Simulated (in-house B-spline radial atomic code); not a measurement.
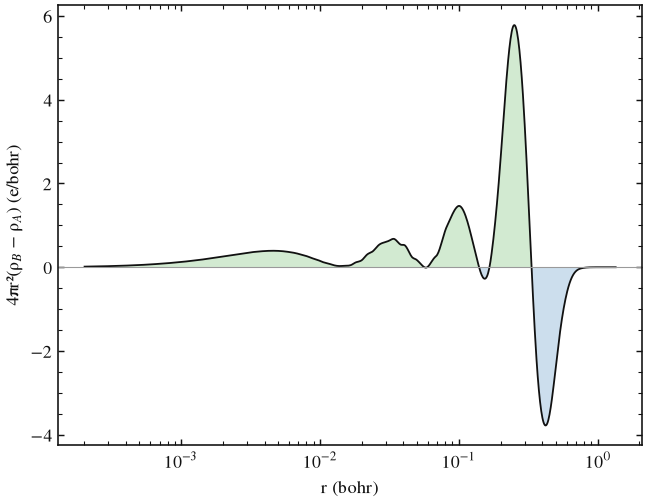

Es⁸¹⁺ (Z = 99, 18 electrons) was computed in two configurations: [He] 2s2 2p5 3s2 3p6 4s1 (open shells shared over both j by 2j + 1); [He] 2s2 2p5 3s2 3p6 5s1 (open shells shared over both j by 2j + 1). Theory: Dirac-Hartree-Fock, average of configuration, Fermi nucleus, basis-set limit (computed with an in-house B-spline radial code).

The plot shows the radial density of run B less that of run A; on the logarithmic r axis, areas aren't charges.

Question: Which run is A and which is B? Where does the charge move?

Answer: A is [He] 2s2 2p5 3s2 3p6 5s1 (open shells shared over both j by 2j + 1); B is [He] 2s2 2p5 3s2 3p6 4s1 (open shells shared over both j by 2j + 1). B holds 0.65 electrons more than A where the difference is positive (most at r = 0.25 bohr) and 0.65 electrons fewer where it is negative (most at r = 0.42 bohr), with no net change. The energy of B less that of A is −2722 eV.

Cost: two timed runs behind this took 0.29 s of wall time each, on one thread (processor not recorded).
